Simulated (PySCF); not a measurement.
# C3H5Cl (1-chloro-1-propene(Z)): levels of theory compared

Wanted: a comparison of 6 runs (HF/STO-3G, CAM-B3LYP/cc-pVDZ, M06-2X/cc-pVDZ, M06-L/cc-pVDZ, TPSS/cc-pVDZ, r2SCAN/cc-pVDZ) of C3H5Cl (1-chloro-1-propene(Z)). 

The results are computed with PySCF 2.14.0.

2 further runs of the same task are left out: 2 set aside as unsound or not needed.

## 1. The system as given

The species is C3H5Cl (9 atoms), meant as a singlet with charge 0. As SMILES, `C/C=C\Cl`. The coordinates come from a GFN2-xTB relaxation.

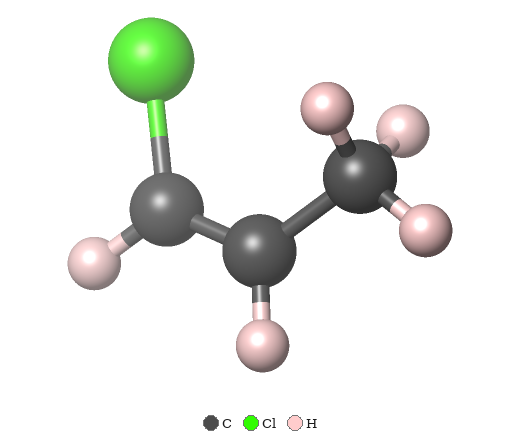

Viewed from a chosen angle; carbon dark grey, chlorine green, hydrogen pink.

## 2. A single-point energy at HF/STO-3G (run 1)

run.py reads:

```python
from pyscf import gto

molecule = gto.M(
    atom=[
    ('C', (-0.033910, 0.957710, -0.614560)),
    ('C', (0.580520, -0.195560, 0.107930)),
    ('C', (-0.106820, -1.136210, 0.733580)),
    ('Cl', (-1.830200, -1.137480, 0.788740)),
    ('H', (-0.689930, 0.600050, -1.407260)),
    ('H', (-0.644450, 1.547920, 0.068060)),
    ('H', (0.727880, 1.597630, -1.048940)),
    ('H', (1.658250, -0.265500, 0.119680)),
    ('H', (0.338660, -1.968580, 1.252780)),
],
    basis='sto-3g',
    charge=0,
    max_memory=1860,
    verbose=3,
)

hf = molecule.RHF()
hf.conv_tol = 1e-10
hf.kernel()
if not hf.converged:
    hf = hf.newton().run(hf.mo_coeff, hf.mo_occ)

etot = hf.e_tot
print('E = %.10f Eh' % etot)
```

Started as:

```
OMP_NUM_THREADS=1 python run.py
```

What it wrote:

```text
converged SCF energy = -569.661346855245
E = -569.6613468552 Eh
```

Wall time 0.68 s (1 thread of Arm Neoverse V2, shared host); peak memory 0.12 GiB.

## 3. A single-point energy at CAM-B3LYP/cc-pVDZ (run 2)

calc.py reads:

```python
# 1-chloro-1-propene(Z)
from pyscf import gto, dft

mol = gto.Mole()
mol.atom = '''
C     -0.064081     1.809810    -1.161350
C      1.097024    -0.369555     0.203958
C     -0.201861    -2.147126     1.386265
Cl    -3.458577    -2.149526     1.490503
H     -1.303779     1.133930    -2.659336
H     -1.217834     2.925145     0.128615
H      1.375494     3.019083    -1.982209
H      3.133638    -0.501722     0.226162
H      0.639975    -3.720077     2.367411
'''
mol.unit = 'bohr'
mol.verbose = 3
mol.charge = 0
mol.basis = 'cc-pvdz'
mol.spin = 0
mol.max_memory = 1860
mol.build()

myscf = dft.RKS(mol, xc='cam-b3lyp')
myscf.conv_tol = 1e-10
myscf.grids.level = 5
myscf.kernel()
if not myscf.converged:
    myscf = myscf.newton().run(myscf.mo_coeff, myscf.mo_occ)

energy = myscf.e_tot
print('Final energy', energy)
```

Started as:

```
OMP_NUM_THREADS=1 python calc.py
```

What it wrote:

```text
converged SCF energy = -577.450193382664
Final energy -577.4501933826639
```

It took 26 s on 1 thread of Arm Neoverse V2, shared host; peak memory 0.43 GiB.

Runs 3 to 5 aren't shown in full; the table further down has their settings and results.

## 4. A single-point energy at r2SCAN/cc-pVDZ (run 6)

input.py reads:

```python
from pyscf import gto, dft

mol = gto.Mole()
mol.atom = '''
C       -0.033910       0.957710      -0.614560
C        0.580520      -0.195560       0.107930
C       -0.106820      -1.136210       0.733580
Cl      -1.830200      -1.137480       0.788740
H       -0.689930       0.600050      -1.407260
H       -0.644450       1.547920       0.068060
H        0.727880       1.597630      -1.048940
H        1.658250      -0.265500       0.119680
H        0.338660      -1.968580       1.252780
'''
mol.basis = 'cc-pvdz'
mol.max_memory = 1860
mol.verbose = 3
mol.build()

ks = dft.RKS(mol)
ks.xc = 'r2scan'
ks.grids.level = 5
ks.conv_tol = 1e-10
ks.kernel()
if not ks.converged:
    ks = ks.newton().run(ks.mo_coeff, ks.mo_occ)

e_tot = ks.e_tot
print('E = %.10f Eh' % e_tot)
```

Started as:

```
OMP_NUM_THREADS=1 python input.py
```

What it wrote:

```text
converged SCF energy = -577.409002712314
E = -577.4090027123 Eh
```

Run time: 36 s. Hardware: 1 thread of Arm Neoverse V2, shared host; peak memory 0.44 GiB.

## 5. Overview of the runs

| run | level | integration grid | energy (Eh) | dipole moment (D) | HOMO energy (eV) | LUMO energy (eV) | wall time |
| --- | --- | --- | --- | --- | --- | --- | --- |
| 1 | HF/STO-3G | – | -569.661347 | 2.16 | -8.44 | 7.82 | 0.68 s |
| 2 | CAM-B3LYP/cc-pVDZ | 5 | -577.450193 | 1.51 | -8.34 | 1.51 | 26 s |
| 3 | M06-2X/cc-pVDZ | 5 | -577.436436 | 1.53 | -8.24 | 1.22 | 36 s |
| 4 | M06-L/cc-pVDZ | 5 | -577.495705 | 1.57 | -6.13 | -0.58 | 36 s |
| 5 | TPSS/cc-pVDZ | 5 | -577.556934 | 1.44 | -5.91 | -0.56 | 36 s |
| 6 | r2SCAN/cc-pVDZ | 5 | -577.409003 | 1.50 | -6.13 | -0.58 | 36 s |

## 6. What came out

| quantity | value |
| --- | --- |
| run 6: total energy | -577.40900 Eh |
| run 6: dipole moment | 1.50 D |
| run 6: HOMO energy | -6.13 eV |
| run 6: LUMO energy | -0.58 eV |
| run 6: HOMO–LUMO gap | 5.55 eV |

In words: The dipole moment (its size) runs from 1.44 D (TPSS/cc-pVDZ) to 2.16 D (HF/STO-3G). The two ends differ in method and basis. The HOMO–LUMO gap runs from 5.36 eV (TPSS/cc-pVDZ) to 16.26 eV (HF/STO-3G). Totals of different functionals can't be ranked against each other. In run 1 the basis is minimal, so the values are rough. All runs together took 2.8 min, the longest 36 s.
